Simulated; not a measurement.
**Simulated STM of Ir(321)**

Aim: Tersoff-Hamann images and vacuum spectra of Ir(321).

Calculated with an electronic-structure code; plane-wave DFT, PBE, built-in PAW, in the first sound run; inputs show where later runs differ.

## Step 1: Set-up

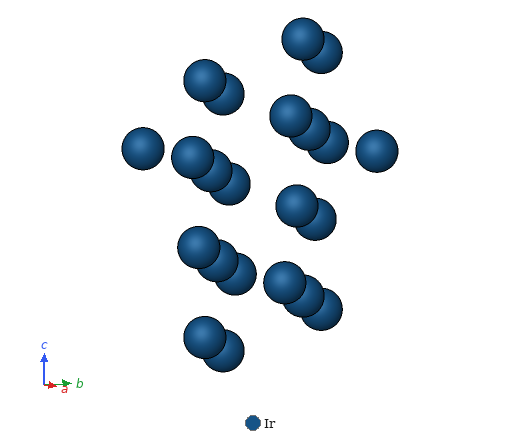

The starting structure, seen from the side, with the c axis up (iridium blue). Some periodic images of atoms are drawn too.

The cell holds 18 atoms: 18 Ir. Cell: a = 4.703 Å, b = 6.072 Å, c = 25.723 Å, α = 90.0°, β = 90.0°, γ = 105.0°. Vacuum lies along c.

## Step 2: Relaxing the slab

The structure is relaxed first, because levels and dipoles at a surface follow the positions of the outer atoms.

input.yaml reads:

```yaml
crystal:
  lattice:
    - [4.70302031, 0.0, 0.0]
    - [-1.56767344, 5.86569689, 0.0]
    - [0.0, 0.0, 25.723406936]
  atoms:
    - { symbol: Ir, position: [0.28571429, 0.35714286, 0.3304383444] }
    - { symbol: Ir, position: [0.71428571, 0.14285714, 0.3503867745] }
    - { symbol: Ir, position: [0.14285714, 0.92857143, 0.3703352045] }
    - { symbol: Ir, position: [0.57142857, 0.71428571, 0.3902836346] }
    - { symbol: Ir, position: [0.0, 0.5, 0.4102320647] }
    - { symbol: Ir, position: [0.42857143, 0.28571429, 0.4301804947] }
    - { symbol: Ir, position: [0.85714286, 0.07142857, 0.4501289248] }
    - { symbol: Ir, position: [0.28571429, 0.85714286, 0.4700773549] }
    - { symbol: Ir, position: [0.71428571, 0.64285714, 0.490025785] }
    - { symbol: Ir, position: [0.14285714, 0.42857143, 0.509974215] }
    - { symbol: Ir, position: [0.57142857, 0.21428571, 0.5299226451] }
    - { symbol: Ir, position: [0.0, 0.0, 0.5498710752] }
    - { symbol: Ir, position: [0.42857143, 0.78571429, 0.5698195053] }
    - { symbol: Ir, position: [0.85714286, 0.57142857, 0.5897679353] }
    - { symbol: Ir, position: [0.28571429, 0.35714286, 0.6097163654] }
    - { symbol: Ir, position: [0.71428571, 0.14285714, 0.6296647955] }
    - { symbol: Ir, position: [0.14285714, 0.92857143, 0.6496132255] }
    - { symbol: Ir, position: [0.57142857, 0.71428571, 0.6695616556] }
kpoints:
  mp_grid: { grid: [6, 5, 1] }
hamiltonian:
  xc: pbe
scf:
  occupations: { method: fermi_dirac, width: 0.1 }
  convergence: { dr2_threshold: 1.0e-08 }
efield:
  axis: 3
  dipole_correction: true
  ramp_position: 0.97
  ramp_width: 0.06
relax:
  f_tol: 0.015
  max_steps: 90
  constraints: [{ sites: [0, 1, 2, 3, 4, 5] }]
output:
  write_potential: true
  write_density: true
  volumetric_format: npy
```

Command:

```sh
$ dft run input.yaml --threads 8 --pin off --max-ram 12288MiB --backend cpu --events-out ev --progress --plain --runs-dir out
```

Numbers of over 12 decimals in the logs are rounded to 6 here.

The program printed:

```text
Engine: dft, aarch64-unknown-linux-gnu
Pseudopotentials: kind: paw
Pseudopotential: Ir, paw, valence charge 17, recommended cutoff 420 eV (normal), Ir.paw
Functional definition: PBE
  parameter kappa = 0.804
  parameter beta = 0.066725
  exchange = pbe_x(kappa = kappa, mu = beta*pi^2/3)
  correlation = pbe_c(beta = beta)
Crystal: 18 atoms, lattice volume = 709.619 Å³
Basis set: ecut = 420 eV, 13855 PW (Γ), exchange–correlation on 64×90×360 points (8 copies of the dense FFT grid, shifted against one another)
Bands: 184, of which v1, the nominal top of the filled ones, is band 153 counted from 1 (152 counted from 0)
Symmetry: 1 space group operations
k-points: 16 of 30 (time reversal used)
Non-local potential: Ir, projectors of the file, l = 0: 3, l = 1: 2, l = 2: 2, l = 3: 1
PAW form: soft (Blöchl's): semilocal exchange-correlation on the pseudo side does not see the compensation charge
PAW one-centre angular grid: Ir, 590 points (default); XC on 64 Gauss nodes
Initial density: superposition of atomic densities (neutral atoms: chi_scale 0, normalization atom), corrected by the library's trained network
Initial wavefunctions: pseudopotential atomic-orbital guess
Functional: x = pbe(κ = 0.804, μ = 0.219515), c = pbe(β = 0.066725)
SCF iter   1: F=—  HF=-214825.681635 eV  |F-HF|=—  |Δ(HF+E_count)|=         —  Δρ=8.55e-3  dr2=3.59e0  ethr=1.77e-3  p=0.000 e·Å  D=2.23e-10 V/Å  ΔV_dip=-0.00 eV  dr2_dipole=4.29e-7  V_vac-E_F(+/−)=4.77/4.77 eV  ⟨swp⟩=7.4  Hψ=12022  notcnv=0  defer=53
efield: sawtooth ramp at fractional position 0.9700 (set: `efield.ramp_position`, or a place that a band, a saddle search or an elastic batch's reference lends), width 0.0600; the density the first Hamiltonian is built on has a dipole p = 0.000 e·Å; the dipole correction subtracts the counter field D = 2.23e-10 V/Å, which shifts the + side's vacuum level by -0.00 eV against the − side's; the planar-averaged density in the ramp window peaks in size at 8.8e-6 e/Å³
preconditioner: auto → LDOS  [metal: Δε(μ)=0.011 eV  Ē_g=5.909 eV  σ=0.100 eV  W_gap=0.03  n_scr=166 (ndim 8)  ℏωp=17.7 eV  f_vac=0.571  D(μ)=21.35/eV (n_scr^D=158)  β→1.0]
SCF iter   2: F=—  HF=-214825.620098 eV  |F-HF|=—  |Δ(HF+E_count)|=   6.15e-2  Δρ=2.28e-3  dr2=4.80e-2  ethr=1.17e-3  p=-0.000 e·Å  D=-4.18e-6 V/Å  ΔV_dip=0.00 eV  dr2_dipole=2.77e-7  V_vac-E_F(+/−)=4.99/4.99 eV  ⟨swp⟩=2.2  Hψ=3511  notcnv=0  defer=84
SCF iter   3: F=—  HF=-214825.616480 eV  |F-HF|=—  |Δ(HF+E_count)|=   3.62e-3  Δρ=9.18e-4  dr2=1.31e-2  ethr=1.57e-5  p=-0.000 e·Å  D=-2.31e-6 V/Å  ΔV_dip=0.00 eV  dr2_dipole=1.09e-8  V_vac-E_F(+/−)=5.01/5.01 eV  ⟨swp⟩=3.6  Hψ=6570  notcnv=0  defer=84
SCF iter   4: F=—  HF=-214825.613857 eV  |F-HF|=—  |Δ(HF+E_count)|=   2.62e-3  Δρ=2.59e-4  dr2=1.09e-3  ethr=4.29e-6  p=0.000 e·Å  D=8.85e-7 V/Å  ΔV_dip=-0.00 eV  dr2_dipole=3.03e-8  V_vac-E_F(+/−)=5.03/5.03 eV  ⟨swp⟩=2.0  Hψ=4234  notcnv=0  defer=84
SCF iter   5: F=—  HF=-214825.613693 eV  |F-HF|=—  |Δ(HF+E_count)|=   1.64e-4  Δρ=6.81e-5  dr2=8.26e-5  ethr=3.57e-7  p=0.000 e·Å  D=2.87e-7 V/Å  ΔV_dip=-0.00 eV  dr2_dipole=2.48e-9  V_vac-E_F(+/−)=5.03/5.03 eV  ⟨swp⟩=3.0  Hψ=5226  notcnv=0  defer=84
SCF iter   6: F=—  HF=-214825.613732 eV  |F-HF|=—  |Δ(HF+E_count)|=   3.94e-5  Δρ=2.81e-5  dr2=1.05e-5  ethr=2.70e-8  p=-0.000 e·Å  D=-3.61e-7 V/Å  ΔV_dip=0.00 eV  dr2_dipole=2.58e-10  V_vac-E_F(+/−)=5.04/5.04 eV  ⟨swp⟩=2.1  Hψ=4451  notcnv=0  defer=84
SCF iter   7: F=—  HF=-214825.613689 eV  |F-HF|=—  |Δ(HF+E_count)|=   4.37e-5  Δρ=1.12e-5  dr2=1.73e-6  ethr=3.45e-9  p=0.000 e·Å  D=1.96e-7 V/Å  ΔV_dip=-0.00 eV  dr2_dipole=1.51e-11  V_vac-E_F(+/−)=5.04/5.04 eV  ⟨swp⟩=2.0  Hψ=4262  notcnv=0  defer=84
SCF iter   8: F=—  HF=-214825.613690 eV  |F-HF|=—  |Δ(HF+E_count)|=   1.45e-6  Δρ=4.04e-6  dr2=2.60e-7  ethr=5.66e-10  p=-0.000 e·Å  D=-1.26e-7 V/Å  ΔV_dip=0.00 eV  dr2_dipole=3.35e-13  V_vac-E_F(+/−)=5.04/5.04 eV  ⟨swp⟩=3.2  Hψ=5788  notcnv=0  defer=84
SCF iter   9: F=—  HF=-214825.613691 eV  |F-HF|=—  |Δ(HF+E_count)|=   3.45e-7  Δρ=1.54e-6  dr2=2.11e-8  ethr=8.49e-11  p=0.000 e·Å  D=5.54e-9 V/Å  ΔV_dip=-0.00 eV  dr2_dipole=3.48e-12  V_vac-E_F(+/−)=5.04/5.04 eV  ⟨swp⟩=2.0  Hψ=4182  notcnv=0  defer=84
SCF iter  10: F=-214825.613691 eV  HF=-214825.613691 eV  |F-HF|=2.49e-8  |Δ(HF+E_count)|=   7.41e-8  Δρ=5.30e-7  dr2=4.04e-9  ethr=3.27e-12  p=-0.000 e·Å  D=-1.92e-9 V/Å  ΔV_dip=0.00 eV  dr2_dipole=1.17e-13  V_vac-E_F(+/−)=5.04/5.04 eV  ⟨swp⟩=10.0  Hψ=20649  notcnv=0
SCF 1 converged in 10 iterations: F = -214825.613691 eV  dr2 = 4.04e-9
  greatest PAW one-centre occupation: 1.000 electrons in one spin orbital (limit 2), on the Ir atom at site 9 (counted from 0), in its partial waves of l = 0
relax step   1: F+E_penalty+E_count = -214825.61369064 eV  Δ(F+E_penalty+E_count) = +0.000e0 eV  max|allowed force component| = 1.581e0 eV/Å  Δτ_max = 0.0000 Å  (10 SCF iters, accepted)
Initial density: handed on by an earlier stage of this run
Initial wavefunctions: those handed on with the density
iter 1 solved again at ethr=1.15e-3 eV; its pass at ethr=3.10e-3 eV (dr2=3.51e0 eV) is discarded
SCF iter   1: F=—  HF=-214825.872204 eV  |F-HF|=—  |Δ(HF+E_count)|=         —  Δρ=1.05e-2  dr2=3.06e0  ethr=1.15e-3  p=0.000 e·Å  D=3.95e-9 V/Å  ΔV_dip=-0.00 eV  dr2_dipole=8.51e-1  V_vac-E_F(+/−)=5.02/5.02 eV  ⟨swp⟩=1.1  Hψ=9479  notcnv=0  defer=81
efield: sawtooth ramp at fractional position 0.9700 (set: `efield.ramp_position`, or a place that a band, a saddle search or an elastic batch's reference lends), width 0.0600; the density the first Hamiltonian is built on has a dipole p = 0.000 e·Å; the dipole correction subtracts the counter field D = 3.95e-9 V/Å, which shifts the + side's vacuum level by -0.00 eV against the − side's; the planar-averaged density in the ramp window peaks in size at 1.0e-6 e/Å³
preconditioner: auto → LDOS  [metal: Δε(μ)=0.010 eV  Ē_g=6.014 eV  σ=0.100 eV  W_gap=0.02  n_scr=166 (ndim 8)  ℏωp=17.7 eV  f_vac=0.575  D(μ)=21.70/eV (n_scr^D=162)  β→1.0]
SCF iter   2: F=—  HF=-214825.787198 eV  |F-HF|=—  |Δ(HF+E_count)|=   8.50e-2  Δρ=3.76e-3  dr2=1.48e-1  ethr=1.00e-3  p=0.015 e·Å  D=3.71e-3 V/Å  ΔV_dip=-0.10 eV  dr2_dipole=7.30e-3  V_vac-E_F(+/−)=4.97/5.06 eV  ⟨swp⟩=2.1  Hψ=4275  notcnv=0  defer=81
SCF iter   3: F=—  HF=-214825.773315 eV  |F-HF|=—  |Δ(HF+E_count)|=   1.39e-2  Δρ=2.26e-3  dr2=7.98e-2  ethr=4.84e-5  p=0.001 e·Å  D=3.55e-4 V/Å  ΔV_dip=-0.01 eV  dr2_dipole=1.32e-4  V_vac-E_F(+/−)=5.04/5.05 eV  ⟨swp⟩=2.7  Hψ=6250  notcnv=0  defer=81
[...]
relax step   5: F+E_penalty+E_count = -214825.83736450 eV  Δ(F+E_penalty+E_count) = +6.201e-5 eV  max|allowed force component| = 2.235e-2 eV/Å  Δτ_max = 0.0139 Å  (7 SCF iters, rejected (line search))
SCF iter   1: F=—  HF=-214825.837829 eV  |F-HF|=—  |Δ(HF+E_count)|=         —  Δρ=4.55e-4  dr2=9.71e-4  ethr=2.54e-6  p=-0.002 e·Å  D=-5.07e-4 V/Å  ΔV_dip=0.01 eV  dr2_dipole=2.06e-4  V_vac-E_F(+/−)=5.06/5.05 eV  ⟨swp⟩=3.0  Hψ=6262  notcnv=0  defer=92
efield: sawtooth ramp at fractional position 0.9700 (set: `efield.ramp_position`, or a place that a band, a saddle search or an elastic batch's reference lends), width 0.0600; the density the first Hamiltonian is built on has a dipole p = -0.002 e·Å; the dipole correction subtracts the counter field D = -5.07e-4 V/Å, which shifts the + side's vacuum level by +0.01 eV against the − side's; the planar-averaged density in the ramp window peaks in size at 1.5e-6 e/Å³
preconditioner: auto → LDOS  [metal: Δε(μ)=0.019 eV  Ē_g=5.981 eV  σ=0.100 eV  W_gap=0.05  n_scr=166 (ndim 8)  ℏωp=17.7 eV  f_vac=0.573  D(μ)=21.65/eV (n_scr^D=162)  β→1.0]
SCF iter   2: F=—  HF=-214825.837814 eV  |F-HF|=—  |Δ(HF+E_count)|=   1.52e-5  Δρ=1.08e-4  dr2=8.42e-5  ethr=3.17e-7  p=-0.002 e·Å  D=-4.11e-4 V/Å  ΔV_dip=0.01 eV  dr2_dipole=4.86e-6  V_vac-E_F(+/−)=5.06/5.05 eV  ⟨swp⟩=2.0  Hψ=5004  notcnv=0  defer=93
SCF iter   3: F=—  HF=-214825.837793 eV  |F-HF|=—  |Δ(HF+E_count)|=   2.15e-5  Δρ=4.23e-5  dr2=1.95e-5  ethr=2.75e-8  p=-0.002 e·Å  D=-4.37e-4 V/Å  ΔV_dip=0.01 eV  dr2_dipole=1.67e-8  V_vac-E_F(+/−)=5.06/5.05 eV  ⟨swp⟩=3.0  Hψ=6404  notcnv=0  defer=93
SCF iter   4: F=—  HF=-214825.837751 eV  |F-HF|=—  |Δ(HF+E_count)|=   4.14e-5  Δρ=1.15e-5  dr2=1.58e-6  ethr=6.36e-9  p=-0.002 e·Å  D=-4.37e-4 V/Å  ΔV_dip=0.01 eV  dr2_dipole=5.89e-9  V_vac-E_F(+/−)=5.06/5.05 eV  ⟨swp⟩=2.1  Hψ=4551  notcnv=0  defer=93
SCF iter   5: F=—  HF=-214825.837751 eV  |F-HF|=—  |Δ(HF+E_count)|=   7.43e-8  Δρ=3.32e-6  dr2=9.11e-8  ethr=5.15e-10  p=-0.002 e·Å  D=-4.42e-4 V/Å  ΔV_dip=0.01 eV  dr2_dipole=7.23e-11  V_vac-E_F(+/−)=5.06/5.05 eV  ⟨swp⟩=3.2  Hψ=6473  notcnv=0  defer=93
SCF iter   6: F=—  HF=-214825.837751 eV  |F-HF|=—  |Δ(HF+E_count)|=   2.79e-7  Δρ=1.28e-6  dr2=1.92e-8  ethr=3.27e-12  p=-0.002 e·Å  D=-4.44e-4 V/Å  ΔV_dip=0.01 eV  dr2_dipole=8.36e-11  V_vac-E_F(+/−)=5.06/5.05 eV  ⟨swp⟩=11.0  Hψ=21667  notcnv=0
SCF iter   7: F=-214825.837752 eV  HF=-214825.837752 eV  |F-HF|=8.44e-9  |Δ(HF+E_count)|=   4.47e-8  Δρ=5.14e-7  dr2=2.02e-9  ethr=3.27e-12  p=-0.002 e·Å  D=-4.46e-4 V/Å  ΔV_dip=0.01 eV  dr2_dipole=2.69e-11  V_vac-E_F(+/−)=5.06/5.05 eV  ⟨swp⟩=10.0  Hψ=20539  notcnv=0
SCF 6 converged in 7 iterations: F = -214825.837752 eV  dr2 = 2.02e-9
relax step   6: F+E_penalty+E_count = -214825.83775151 eV  Δ(F+E_penalty+E_count) = -3.250e-4 eV  max|allowed force component| = 8.326e-3 eV/Å  Δτ_max = 0.0068 Å  (7 SCF iters, accepted)
NSCF: frozen V_eff on 16 k-points
the band table was solved once a step of the walk had ended and its energy, with any forces and stress, was formed, with the checks that follow a solve (13165 applications of the Hamiltonian). They found nothing against the state; the energy, forces and stress were not computed again (output.eigenvalues in the input reference)
WARN: The output density's exchange-correlation potential varies sharply where the density is thin. Do not read a vacuum level from v_tot or v_xc, or from such a field of the output density. On a cell that repeats whose density bears no net charge and no dipole along the vacuum's axis use v_es (v_loc + v_h of the components); under efield.dipole_correction with no amplitude use v_es + v_field, which holds any externa [...]
SCF converged after 7 iterations
Free energy (F): -214825.837752 eV
Harris-Foulkes:  -214825.837752 eV  (|F-HF|=8.44e-9)
Internal energy: -214825.115440 eV  (E = F + TS)
E sigma→0 (E₀):  -214825.476596 eV
Entropy (-TS):   -0.722311 eV (-40.128 meV/atom)
Fermi energy:    5.975043 eV
Dipole field:    D = -0.000442 V/Å  (p = -0.001734 e·Å, saw-weighted, corrected)
Work function:   Φ+ = 5.0570 eV   Φ− = 5.0456 eV
Levels:          The Fermi level and band energies are counted from a zero that moves with the ramp; work functions are not
--- Per-component energies (eV) ---
  E_band       = -7431.569019
  E_kinetic    = 11189.611796
  E_local      = -558205.323588  (includes V_loc(G=0)·N_el)
  E_nonlocal   = 1315.607575
  E_hartree    = 273911.251270
  E_xc         = -4806.628592
  E_vxc        = -5378.451206  (∫ρ·V_xc dr)
  E_paw        = -166022.280597  (= ΣΔE_a)
  E_vpaw       = -4175.520697  (= ΣTr[D̂ρ^β])
  E_aug_tail   = 0.001019  (compensation charges beyond the density's cutoff)
  E_efield     = 0.000000  (sawtooth field / dipole correction)
  E_vefield    = 0.000678  (∫n·V_field dr)
  E_ewald      = 227792.645675
  E_smearing   = -0.722311  (= −TS)
  E_closure    = -0.000000  (closes the sum)
  Σ components = -214825.837752   (vs F -214825.837752, Δ=0.00e0)
--- Forces (eV/Å), atoms counted from 1 ---
  atom   1  Ir     0.08356007    -0.63135656     1.59709373
  atom   2  Ir     0.02303730     0.06695545     0.47374962
  atom   3  Ir    -0.11883160     0.47820969    -0.11224516
  atom   4  Ir    -0.06950488    -0.05180475    -0.57465650
  atom   5  Ir     0.05332526     0.22833380    -0.78569701
  atom   6  Ir     0.02791964    -0.09202583    -0.59530049
  atom   7  Ir    -0.00015635     0.00278726     0.00046396
  atom   8  Ir     0.00008263     0.00092539    -0.00314814
  atom   9  Ir     0.00053469     0.00145978    -0.00186719
  atom  10  Ir     0.00053612    -0.00063290    -0.00164052
  atom  11  Ir    -0.00093114    -0.00181531     0.00170131
  atom  12  Ir     0.00025324    -0.00123430    -0.00006253
  atom  13  Ir    -0.00041958    -0.00237436     0.00384838
  atom  14  Ir    -0.00071933    -0.00022322     0.00832613
  atom  15  Ir    -0.00048068     0.00046009    -0.00452744
  atom  16  Ir    -0.00064972     0.00117201    -0.00118027
  atom  17  Ir    -0.00046477    -0.00380708     0.00153340
  atom  18  Ir     0.00290688     0.00496813    -0.00640806
  max |Σ_I F_I| component: 1.68e-5 eV/Å
--- Band table (eV; the first three rows and the last of 16) ---
  k-point 0: bands = [... 149 lower, 5.7558, 5.7953, 5.8405, 5.9092, 6.0492, 6.0928, 6.1794, 6.3127, ... 27 higher]
  k-point 1: bands = [... 149 lower, 5.6086, 5.6970, 5.7961, 5.8562, 5.9304, 6.1058, 6.1970, 6.2738, ... 27 higher]
  k-point 2: bands = [... 149 lower, 5.6560, 5.7145, 5.8495, 5.9161, 6.0746, 6.1256, 6.1799, 6.3004, ... 27 higher]
  k-point 15: bands = [... 149 lower, 5.7810, 5.9596, 5.9910, 6.1631, 6.2321, 6.2924, 6.3929, 6.4698, ... 27 higher]
--- Relaxed structure (6 steps of the walk, 5 accepted, 0 SCFs on fresh bases) ---
  F+E_penalty+E_count = -214825.83775151 eV   max|allowed force component| = 8.326e-3 eV/Å
  atoms:
    - { symbol: Ir, position: [0.28571429, 0.35714286, 0.3304383444] }
    - { symbol: Ir, position: [0.71428571, 0.142857, 0.3503867745] }
    - { symbol: Ir, position: [0.142857, 0.928571, 0.3703352045] }
    - { symbol: Ir, position: [0.571429, 0.714286, 0.3902836346] }
    - { symbol: Ir, position: [0.0, 0.500000, 0.4102320647] }
    - { symbol: Ir, position: [0.42857143, 0.285714, 0.4301804947] }
    - { symbol: Ir, position: [0.856356, 0.066463, 0.450366] }
    - { symbol: Ir, position: [0.283234, 0.852223, 0.471040] }
    - { symbol: Ir, position: [0.711888, 0.637394, 0.490355] }
    - { symbol: Ir, position: [0.143218, 0.428970, 0.511084] }
    - { symbol: Ir, position: [0.571094, 0.214389, 0.529530] }
    - { symbol: Ir, position: [-0.00200457, 0.000395627, 0.549205] }
    - { symbol: Ir, position: [0.425508, 0.782672, 0.570456] }
    - { symbol: Ir, position: [0.856481, 0.561541, 0.593463] }
    - { symbol: Ir, position: [0.285513, 0.353655, 0.612639] }
    - { symbol: Ir, position: [0.714663, 0.137222, 0.629738] }
    - { symbol: Ir, position: [0.141692, 0.925816, 0.648215] }
    - { symbol: Ir, position: [0.573854, 0.722039, 0.665552] }
```

The job ended after 4.2 min (8 threads of Arm Neoverse V2, shared host; peak memory 5.1 GiB).

Step by step:

```csv
step,energy less that of the first step (eV),largest force component (eV/Å)
1,0.0000,1.5806
2,-0.1385,1.5642
3,-0.2216,0.1608
4,-0.2237,0.0524
5,-0.2237,0.0224
6,-0.2241,0.0083
```

Relaxation step 5 was tried and not accepted.

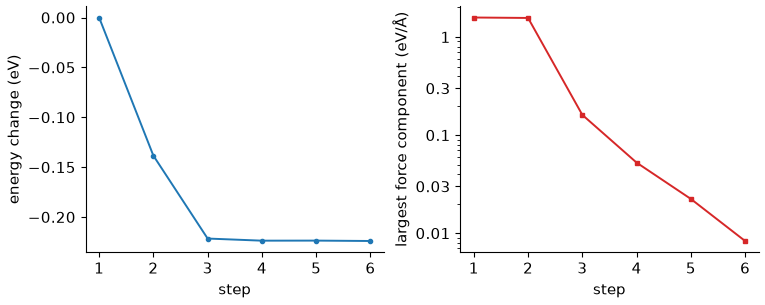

Energy and largest force along the relaxation.

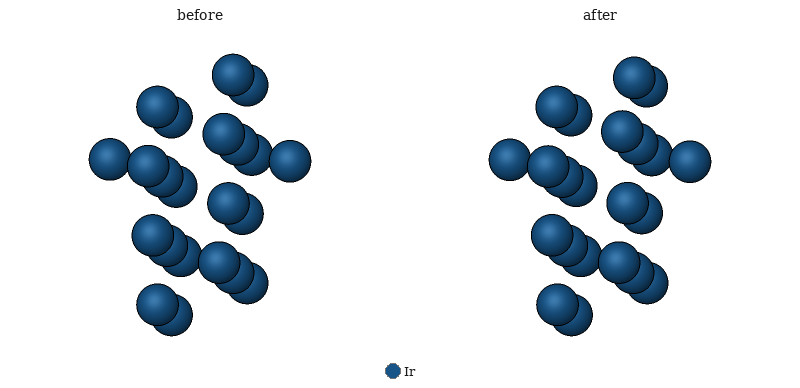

Before and after, at one scale.

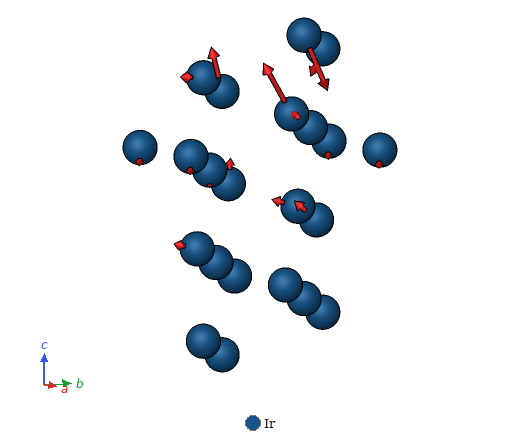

Displacements in the relaxation, exaggerated; the longest in the cell stands for 0.11 Å. Some periodic images of atoms are drawn too.

The atoms that moved most (Å):

```csv
atom,dx,dy,dz,length
Ir18,-0.001,0.045,-0.103,0.113
Ir14,0.012,-0.058,0.095,0.112
Ir15,0.005,-0.020,0.075,0.078
Ir17,-0.001,-0.016,-0.036,0.039
Ir8,-0.004,-0.029,0.025,0.038
Ir16,0.011,-0.033,0.002,0.035
Ir9,-0.003,-0.032,0.008,0.033
Ir7,0.004,-0.029,0.006,0.030
```

This step gave:

- energy at zero smearing: -214825.4766 eV
- work function, upper face: 5.057 eV
- dipole along the normal: -0.001734 e·Å

The relaxation took 6 steps and lowered the energy by 0.22 eV; the largest force on the free atoms ends at 0.0083 eV/Å.

The work function of the upper face is 5.06 eV.

[end of part 1 of 3]

[Logs are printed without paths, hosts, clocks, repeated set-up lines and the standing remarks that a program may print on its own settings, such as how far it seeks lower states.]

[Hosts, paths, dates, database ids (printed as entryN), source tags and the programs' standing remarks are cut or masked in the printed files.]
